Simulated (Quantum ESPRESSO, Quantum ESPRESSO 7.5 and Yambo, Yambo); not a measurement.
## Beyond one shot: BP (honeycomb monolayer)

Aim: iterate the self-energy on BP (honeycomb monolayer) and follow the gap from cycle to cycle.

Main program and level: Quantum ESPRESSO 7.5 and Yambo 5.3.0; PBE and many-body steps on it, plane waves.

### 1. Starting point

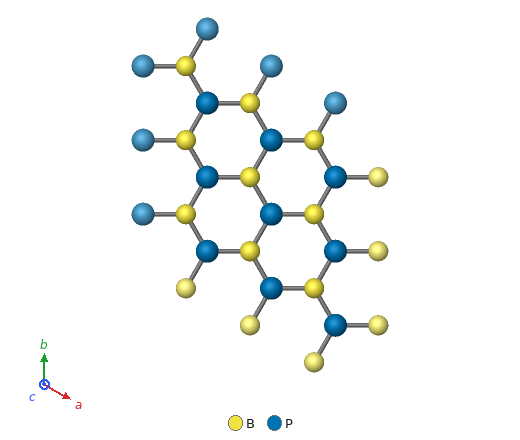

The cell as given, from above (boron yellow, phosphorus blue). 3×3×1 cells are drawn. Some periodic images of atoms are drawn too.

The cell holds 2 atoms: 1 B and 1 P. Cell: a = 3.213 Å, b = 3.213 Å, c = 14.000 Å, α = 90.0°, β = 90.0°, γ = 120.0°. Vacuum lies along c.

As a file:

```cif
data_structure
_symmetry_space_group_name_H-M 'P 1'
_symmetry_Int_Tables_number 1
_cell_length_a 3.2130
_cell_length_b 3.2130
_cell_length_c 14.0000
_cell_angle_alpha 90.000
_cell_angle_beta 90.000
_cell_angle_gamma 120.000
_cell_volume 125.16
loop_
_atom_site_label
_atom_site_type_symbol
_atom_site_fract_x
_atom_site_fract_y
_atom_site_fract_z
_atom_site_occupancy
B1 B 0.33333 0.66667 0.50000 1
P2 P 0.66667 0.33333 0.50000 1
```

The structure was relaxed with PBE. The runs that relaxed it are not among those shown.

### 2. Empty states on the mesh, 9×9×1 mesh, 62 bands

This step: Quantum ESPRESSO 7.5; DFT, PBE, plane waves, norm-conserving pseudopotentials.

The sums over transitions need many empty states on a uniform mesh; this step solves for them.

pw.in reads:

```
&control
  calculation = 'nscf'
  prefix = 'x'
  outdir = 'o'
  pseudo_dir = 'pseudo'
/
&system
  ibrav = 0
  nat = 2
  ntyp = 2
  ecutwfc = 68.0
  nbnd = 62
  force_symmorphic = .true.
/
&electrons
  conv_thr = 1e-9
  electron_maxstep = 80
  diago_full_acc = .true.
  diago_thr_init = 5e-6
/
ATOMIC_SPECIES
  B 10.81 B.upf
  P 30.974 P.upf
CELL_PARAMETERS angstrom
  3.2130031113 0.0000000002 0.0000000000
  -1.6065015558 2.7825423167 0.0000000000
  0.0000000000 0.0000000000 14.0000000000
ATOMIC_POSITIONS crystal
  B 0.3333333333 0.6666666667 0.5000000000
  P 0.6666666667 0.3333333333 0.5000000000
K_POINTS automatic
  9 9 1 0 0 0
```

Started as:

```sh
OMP_NUM_THREADS=1 mpirun -n 4 pw.x -nk 4 -in pw.in > pw.out
```

The program printed:

```text
Program PWSCF v.7.5 starts

     This program is part of the open-source Quantum ESPRESSO suite
     for quantum simulation of materials; please cite
         "P. Giannozzi et al., J. Phys.:Condens. Matter 21 395502 (2009);
         "P. Giannozzi et al., J. Phys.:Condens. Matter 29 465901 (2017);
         "P. Giannozzi et al., J. Chem. Phys. 152 154105 (2020);
     in publications or presentations arising from this work. More details at

     Atomic positions and unit cell read from directory:
     o/x.save/

     Message from routine setup:
[...]
k =-0.0000 0.2566 0.0000 (  7980 PWs)   bands (ev):

[...]
23.6156  24.4085  25.6657  25.7585  26.0333  26.4448  26.5625  26.6550
    26.8811  27.4376  27.6187  27.7559  27.8499  27.8815  28.9687  29.4327
    30.0761  30.1954  30.4470  30.5055  30.8543  31.8121

          k =-0.0000 0.3849 0.0000 (  7982 PWs)   bands (ev):

     [... further k-points ...]

     highest occupied, lowest unoccupied level (ev):    -2.4907   -1.5921

     XML data file, pseudopotentials, collected wavefunctions

=------------------------------------------------------------------------------=
   JOB DONE.
=------------------------------------------------------------------------------=
```

Elapsed: 12 s, on 4 MPI ranks of Arm Neoverse V1, shared host; peak memory 0.41 GiB.

This step gave:

| Property | Result |
| --- | --- |
| gap | 0.8986 eV |
| k of the valence top | 0.3333, 0.3333, 0 |
| k of the conduction bottom | 0.3333, 0.3333, 0 |
| least direct gap | 0.8986 eV |
| k points computed | 12 |
| lowest point of the top converged band, above the valence top | 32.21 eV |

On this mesh the gap is 0.899 eV.

The density comes from a self-consistent run that is not shown.

### 3. Conversion and set-up

This step: Yambo 5.3.0; conversion and set-up on PBE, plane waves, norm-conserving pseudopotentials.

The states are converted to the many-body program's format and the q mesh is built.

Started as:

```sh
(cd o/x.save; p2y > p2y.log; mv SAVE ../..); yambo > setup.log
```

The program printed:

```text
 Yambo, version 5.3.0

 [02] CORE Variables Setup
 =========================

  [02.01] Unit cells
  ==================

  Cell kind             :  HCP
  Atoms in the cell     :  B  P
  number of B  atoms    :  1
  number of P  atoms    :  1

  List of atomic masses
  Mass of B     :  10.81000
  Mass of P     :  30.97400

  List of atomic coordinates    : [cc]
  B1       : -0.49256E-09   3.5055       13.228      order 1
  P1       :   3.03585   1.75275  13.22808  order 2

  Alat factors          :   6.07170   5.25824  26.45617 [a.u.]
  Direct lattice volume :  844.6515 [a.u.]
[...]
K/Q-points units:
 rlu = crystal or reduced units; cc = cartesian coordinates; iku = interal k-units

 Q [ 1]         [rlu]:  0.000000  0.000000  0.000000
 Q [ 2]         [rlu]:  0.21098E-17  0.11111       0.0000
 Q [ 3]         [rlu]:  0.42196E-17  0.22222       0.0000
[...]
Q [ 8]         [rlu]:  0.111111  0.333333  0.000000
 Q [ 9]         [rlu]:  0.111111  0.444444  0.000000
 Q [10]         [rlu]:  0.222222  0.222222  0.000000
 Q [11]         [rlu]:  0.222222  0.333333  0.000000
 Q [12]         [rlu]:  0.333333  0.333333  0.000000

  [03.01] X indexes
  =================

   [03.01.01] Sigma indexes
   ========================

 [06] Game Over & Game summary
```

### 4. G0W0

Now the one-shot GW correction: screening in the RPA, then the self-energy of the levels asked for.

This step: G0W0 on PBE, plane waves, norm-conserving pseudopotentials.

gw1.in reads:

```
HF_and_locXC
gw0
dyson
ppa
em1d
rim_cut
rim_w
RandQpts= 3000000
RandGvec= 100 RL
CUTGeo= "slab z"
RandGvecW= 9 RL
EXXRLvcs= 68 Ry
VXCRLvcs= 272 Ry
Chimod= "HARTREE"
% BndsRnXp
 1 | 62 |
%
NGsBlkXp= 8 Ry
% LongDrXp
 1 | 1 | 0 |
%
% GbndRnge
 1 | 62 |
%
DysSolver= "n"
ExtendOut
PPAPntXp= 27.21138 eV
% QPkrange
 1 | 12 | 1 | 8 |
%
```

Started as:

```sh
OMP_NUM_THREADS=1 mpirun -n 4 yambo -F gw1.in -J gw1 -C gw1 > gw1.log
```

The program printed:

```text
 Yambo, version 5.3.0

 [02] CORE Variables Setup
 =========================

  [... cell, symmetries and grids as in the set-up ...]

  [02.05] Energies & Occupations
  ==============================

  [X] === General ===
  [X] Electronic Temperature                        :  0.000000  0.000000 [eV K]
  [X] Bosonic    Temperature                        :  0.000000  0.000000 [eV K]
  [X] Finite Temperature mode                       : no
  [X] El. density                                   :  0.63916E+23 [cm-3]
  [X] Fermi Level                                   : -2.490705 [eV]

  [X] === Gaps and Widths ===
  [X] Conduction Band Min                           :  0.898596 [eV]
  [X] Valence Band Max                              :  0.000000 [eV]
  [X] Filled Bands                                  :   4
  [X] Empty Bands                                   :    5   62
  [X] Direct Gap                                    :  0.898596 [eV]
  [X] Direct Gap localized at k                     :  12
  [X] Indirect Gap                                  :  0.898596 [eV]
  [X] Indirect Gap between kpts                     :  12  12
  [X] Last valence band width                       :  2.750236 [eV]
  [X] 1st conduction band width                     :  3.404645 [eV]

 [03] Transferred momenta grid and indexing
 ==========================================

 IBZ Q-points                                      :  12
 BZ  Q-points                                      :   81

 K/Q-points units:
 rlu = crystal or reduced units; cc = cartesian coordinates; iku = interal k-units

 Q [ 1]         [rlu]:  0.000000  0.000000  0.000000
 Q [ 2]         [rlu]:  0.21098E-17  0.11111       0.0000
 Q [ 3]         [rlu]:  0.42196E-17  0.22222       0.0000
 Q [ 4]         [rlu]:  0.63294E-17  0.33333       0.0000
 Q [ 5]         [rlu]:  0.84392E-17  0.44444       0.0000
 Q [ 6]         [rlu]:  0.111111  0.111111  0.000000
 Q [ 7]         [rlu]:  0.111111  0.222222  0.000000
 Q [ 8]         [rlu]:  0.111111  0.333333  0.000000
 Q [ 9]         [rlu]:  0.111111  0.444444  0.000000
 Q [10]         [rlu]:  0.222222  0.222222  0.000000
 Q [11]         [rlu]:  0.222222  0.333333  0.000000
 Q [12]         [rlu]:  0.333333  0.333333  0.000000

 [04] Coloumb potential Random Integration (RIM)
 ===============================================

 Performing RIM of v_slab

  [04.01] RIM initialization
  ==========================

  * Diagonal components only detected *

  8 x (sBL volume)        :  0.029005 [a.u.]
  sBZ random points       :  3000000
  Points outside the sBZ  :  24001124
  RL volume               :  0.293672 [a.u.]
  Integrated volume       :  0.293658 [a.u.]

  [04.02] RIM integrals
  =====================

  Gamma point sphere radius             :  0.031175 [a.u.]
  Points outside the sphere             :  2398760
  [Int_sBZ(q=0) 1/q^2]*(Vol_sBZ)^(-1/3) =:  7.241914
                                 should be <:  7.795600

  Summary of Coulomb integrals for non-metallic bands |Q|[au] RIM/Bare

  Q [1] 0.100000E-4 0.928975 * Q [2] 0.132769 0.899213
  Q [6] 0.229963 0.987876 * Q [3] 0.265538 0.999048
  Q [7] 0.351274 1.008890 * Q [4] 0.398307 1.009723
  Q [10] 0.459925 1.009142 * Q [8] 0.478705 1.008838
  Q [5] 0.531076 1.007832 * Q [11] 0.578727 1.006894
  Q [9] 0.608424 1.006371 * Q [12] 0.689888 1.005094
  Non-periodic chartesian directions : none
  Optical renormalization            :  26.45617 [au]
  Polarizability dimension           : length

 [05] Coloumb potential CutOffslab
 =================================

 Cut directionsZ
 Slab Cutoff:Z
 Symmetry test passed : yes

 [06] Dipoles
 ============

  [06.01] Setup: observables and procedures
  =========================================

 [07] Dynamic Dielectric Matrix (PPA)
 ====================================

 [WR./gw1//ndb.pp]---------------------------------------------------------------
  Brillouin Zone Q/K grids (IBZ/BZ)                :   12   81   12   81
  RL vectors                                       :  10053 [WF]
[...]
<4|nlXC|4> = -16.22386  0.41253E-17 <4|lXC|4> = -13.53967 -0.37763E-15
 <5|nlXC|5> = -1.494055  0.81841E-19 <5|lXC|5> = -4.000692 -0.11073E-23
 <6|nlXC|6> = -6.554429  0.80437E-18 <6|lXC|6> = -11.86837 -0.18882E-15
[...]
Corrections @ K [2] :  [eV]
[...]
Corrections @ K [3] :  [eV]
[...]
Corrections @ K [4] :  [eV]
[...]
Corrections @ K [5] :  [eV]
[...]
[... 6 further k-points ...]
  Corrections @ K [12] :  [eV]
[...]
<6|nlXC|6> = -3.308433  0.30663E-18 <6|lXC|6> = -7.644517 -0.17702E-16
 <7|nlXC|7> = -4.993633  0.15422E-18 <7|lXC|7> = -10.95073 -0.25754E-28
 <8|nlXC|8> = -4.833619 -0.82534E-18 <8|lXC|8> = -10.16117 -0.18882E-15

  [08.01] Hartree-Fock occupations report
  =======================================

  [Hartree-Fock] === General ===
  [Hartree-Fock] Electronic Temperature             :  0.000000  0.000000 [eV K]
  [Hartree-Fock] Bosonic    Temperature             :  0.000000  0.000000 [eV K]
  [Hartree-Fock] Finite Temperature mode            : no
  [Hartree-Fock] El. density                        :  0.63916E+23 [cm-3]
  [Hartree-Fock] Fermi Level                        : -2.490705 [eV]

  [Hartree-Fock] === Gaps and Widths ===
  [Hartree-Fock] Conduction Band Min                :  4.095669 [eV]
  [Hartree-Fock] Valence Band Max                   : -0.852918 [eV]
  [Hartree-Fock] Filled Bands                       :   4
  [Hartree-Fock] Empty Bands                        :    5   62
  [Hartree-Fock] Direct Gap                         :  4.948587 [eV]
  [Hartree-Fock] Direct Gap localized at k          :  12
  [Hartree-Fock] Indirect Gap                       :  4.948587 [eV]
  [Hartree-Fock] Indirect Gap between kpts          :  12  12
  [Hartree-Fock] Last valence band width            :  4.902579 [eV]
  [Hartree-Fock] 1st conduction band width          :  5.353836 [eV]

 [09] Dyson equation: Newton solver
 ==================================

  [09.01] RIM-W interpolation
  ===========================

  [WARNING] RIM-W works only for 2D semiconductors with slab cutoff
  Found compatible q grid: 2D
  q_min[ 1 ]:  0.11111      0.63699E-12   0.0000     [rlu]
   0.111111  0.055556  0.000000 [iku]
  q_min[ 2 ]:  0.21098E-17  0.11111       0.0000     [rlu]
  -0.79863E-11  0.11111       0.0000     [iku]
  G-vectors :   9
  G-vectors loaded:   61
  Number of interpolated frequencies:  2

  Evaluating coefficients q = 0
  Evaluating coefficients q = 0

  [09.02] RIM-W integrals
  =======================

  8 x (sBL volume)        :  0.029005 [a.u.]
  sBZ random points       :  3000000
  Points outside the sBZ  :  24001124
  RL volume               :  0.293672 [a.u.]
  Integrated volume       :  0.293658 [a.u.]

  [09.03] RIM integrals
  =====================

  Comparison between head Wc = W - v averages: < Wc > [au] RIM-W/RIM

   < -Wc [Q = 1] > 0.282610E-1 0.454088E-4 * < -Wc [Q = 2] > 0.004782 0.004660
   < -Wc [Q = 3] > 0.946398E-3 0.927860E-3 * < -Wc [Q = 4] > 0.323424E-3 0.319690E-3
   < -Wc [Q = 5] > 0.145434E-3 0.144337E-3 * < -Wc [Q = 6] > 0.001358 0.001325
   < -Wc [Q = 7] > 0.452292E-3 0.445843E-3 * < -Wc [Q = 8] > 0.194393E-3 0.192732E-3
   < -Wc [Q = 9] > 0.989237E-4 0.983673E-4 * < -Wc [Q = 10] > 0.216445E-3 0.214396E-3
   < -Wc [Q = 11] > 0.114163E-3 0.113493E-3 * < -Wc [Q = 12] > 0.691875E-4 0.689073E-4

  Comparison between head Wc = W - v averages: < Wc > [au] RIM-W/RIM

   < -Wc [G = 1,G`=0] > 0.282610E-1 0.454088E-4 * < -Wc [G = 2,G`=0] >-0.001299 0.000000
   < -Wc [G = 3,G`=0] >-0.001299 0.000000 * < -Wc [G = 4,G`=0] > 0.731440E-4  0.00000
   < -Wc [G = 5,G`=0] > 0.731440E-4  0.00000 * < -Wc [G = 6,G`=0] >-0.280097E-4  0.00000
   < -Wc [G = 7,G`=0] >-0.280097E-4  0.00000 * < -Wc [G = 8,G`=0] >-0.357060E-5  0.00000
   < -Wc [G = 9,G`=0] >-0.357060E-5  0.00000

 [10] G0W0 (W PPA)
 =================

 [  GW  ] Bands range     :    1   62
 [GW/PPA] G damping       :  0.100000 [eV]

 QP @ state[ 1 ] K range:   1  12
 QP @ state[ 1 ] b range:   1   8

  Sc/G bands                                       :    1   62
  Sc/G damping                                     :  0.100000 ev
  Sc bands terminator                              : no
  Sx RL components                                 :   7923

  QP @ state[ 1 ] K range                          :   1  12
  QP @ state[ 1 ] b range                          :   1   8
  GF energies kind                                 : Perdew, Burke & Ernzerhof(X)+Perdew, Burke & Ernzerhof(C)
  GF WF`s kind                                     : Perdew, Burke & Ernzerhof(X)+Perdew, Burke & Ernzerhof(C)
  Xs energies kind                                 : Perdew, Burke & Ernzerhof(X)+Perdew, Burke & Ernzerhof(C)
  Xs WF`s kind                                     : Perdew, Burke & Ernzerhof(X)+Perdew, Burke & Ernzerhof(C)

 [14] Game Over & Game summary
```

Numbers from this step:

| Item | Value |
| --- | --- |
| G0W0 gap on the mesh | 1.931 eV |
| starting gap on the mesh | 0.8986 eV |
| k of the valence top | 0.3333, 0.3333, 0 |
| k of the conduction bottom | 0.3333, 0.3333, 0 |
| least direct G0W0 gap on the computed points | 1.931 eV |
| Z at the valence top | 0.7200 |
| Z at the conduction bottom | 0.7205 |

The gap on the mesh goes from 0.90 eV to 1.93 eV, a correction of +1.03 eV.

### 5. evGW0, cycle 1

This step: evGW0 on PBE, plane waves, norm-conserving pseudopotentials.

gw2.in, as its differences from gw1.in of step 4:

```diff
@@ -30 +30,2 @@
 %
+GfnQPdb= "E < ./gw1/ndb.QP"
```

Started as:

```sh
OMP_NUM_THREADS=1 mpirun -n 4 yambo -F gw2.in -J gw2,gw1_W -C gw2 > gw2.log
```

The program printed:

```text
 Yambo, version 5.3.0

 [02] CORE Variables Setup
 =========================

  [... cell, symmetries and grids as in the set-up ...]

  [02.05] Energies & Occupations
  ==============================

  [X] === General ===
  [X] Electronic Temperature                        :  0.000000  0.000000 [eV K]
  [X] Bosonic    Temperature                        :  0.000000  0.000000 [eV K]
  [X] Finite Temperature mode                       : no
  [X] El. density                                   :  0.63916E+23 [cm-3]
  [X] Fermi Level                                   : -2.490705 [eV]

  [X] === Gaps and Widths ===
  [X] Conduction Band Min                           :  0.898596 [eV]
  [X] Valence Band Max                              :  0.000000 [eV]
  [X] Filled Bands                                  :   4
  [X] Empty Bands                                   :    5   62
  [X] Direct Gap                                    :  0.898596 [eV]
  [X] Direct Gap localized at k                     :  12
  [X] Indirect Gap                                  :  0.898596 [eV]
  [X] Indirect Gap between kpts                     :  12  12
  [X] Last valence band width                       :  2.750236 [eV]
  [X] 1st conduction band width                     :  3.404645 [eV]

 [03] Transferred momenta grid and indexing
 ==========================================

 IBZ Q-points                                      :  12
 BZ  Q-points                                      :   81

 K/Q-points units:
 rlu = crystal or reduced units; cc = cartesian coordinates; iku = interal k-units

 Q [ 1]         [rlu]:  0.000000  0.000000  0.000000
 Q [ 2]         [rlu]:  0.21098E-17  0.11111       0.0000
 Q [ 3]         [rlu]:  0.42196E-17  0.22222       0.0000
[...]
[G+QP] Empty Bands                                :    5   62
  [G+QP] Direct Gap                                 :  1.931384 [eV]
  [G+QP] Direct Gap localized at k                  :  12
  [G+QP] Indirect Gap                               :  1.931384 [eV]
  [G+QP] Indirect Gap between kpts                  :  12  12
  [G+QP] Last valence band width                    :  2.928256 [eV]
  [G+QP] 1st conduction band width                  :  3.768029 [eV]

  [coarse-grid] Minimum Bare Gap        [ev]:  0.898596
  [coarse-grid] Minimum Gap Correction  [ev]:  1.032788

  Eqp @ K [ 1]
  -13.37841  -4.40875  -1.62432  -1.62428   4.29573   6.16152   6.16154   5.44989
  Eqp @ K [ 2]
  -13.24350  -4.17303  -2.58928  -1.98881   4.62808   5.70614   5.68451   6.92633
  Eqp @ K [ 3]
  -12.69323  -4.57528  -3.54635  -2.71384   5.07848   5.26276   6.77863   6.48606
[...]
Eqp @ K [ 8]
  -11.28461  -7.47405  -4.27425  -1.77830   3.59518   5.34228   7.33321   8.42195
  Eqp @ K [ 9]
  -10.58732  -8.46048  -4.47295  -0.93946   2.45664   5.20083   8.80260   9.23351

 [08] Dipoles
 ============

  [08.01] Setup: observables and procedures
  =========================================

 [09] Dynamic Dielectric Matrix (PPA)
 ====================================

  Sc/G bands                                       :    1   62
  Sc/G damping                                     :  0.100000 ev
  Sc bands terminator                              : no
  Sx RL components                                 :   7923

  QP @ state[ 1 ] K range                          :   1  12
  QP @ state[ 1 ] b range                          :   1   8
  GF energies kind                                 : Perdew, Burke & Ernzerhof(X)+Perdew, Burke & Ernzerhof(C)+ E < ./gw1/ndb.QP + @E Fit
  GF WF`s kind                                     : Perdew, Burke & Ernzerhof(X)+Perdew, Burke & Ernzerhof(C)
  Xs energies kind                                 : Perdew, Burke & Ernzerhof(X)+Perdew, Burke & Ernzerhof(C)
  Xs WF`s kind                                     : Perdew, Burke & Ernzerhof(X)+Perdew, Burke & Ernzerhof(C)

 [16] Game Over & Game summary
```

Numbers from this step:

| Quantity | Value |
| --- | --- |
| quasiparticle gap on the mesh | 2.084 eV |
| gap of the density functional on the mesh | 0.8986 eV |
| k of the valence top | 0.3333, 0.3333, 0 |
| k of the conduction bottom | 0.3333, 0.3333, 0 |
| least direct quasiparticle gap on the computed points | 2.084 eV |
| Z at the valence top | 0.7256 |
| Z at the conduction bottom | 0.7575 |

Against G0W0 in Yambo (9×9×1 mesh, 62 bands, screening to 108.8 eV, Godby-Needs plasmon pole), the gap moves by +0.153 eV.

The program's own table gives 2.335 eV, which is too large where the input levels are shifted: this version takes Σc at the unshifted level E₀, yet steps from the shifted one. The value above is the Newton step from E₀, E₀ + Z(Σc + Σx − Vxc), rebuilt from the printed columns.

[end of part 1 of 2]

[Paths, hosts, dates, memory and timing lines, banners, echoed tables and standing remarks are left out of the program output.]

[Logs are printed without paths, hosts, clocks, repeated set-up lines and the standing remarks that a program may print on its own settings, such as how far it seeks lower states.]

[Runs of the session that timed out or met a known fault of the program may be left out.]

[Hosts, paths, dates, database ids (printed as entryN), source tags and the programs' standing remarks are cut or masked in the printed files.]
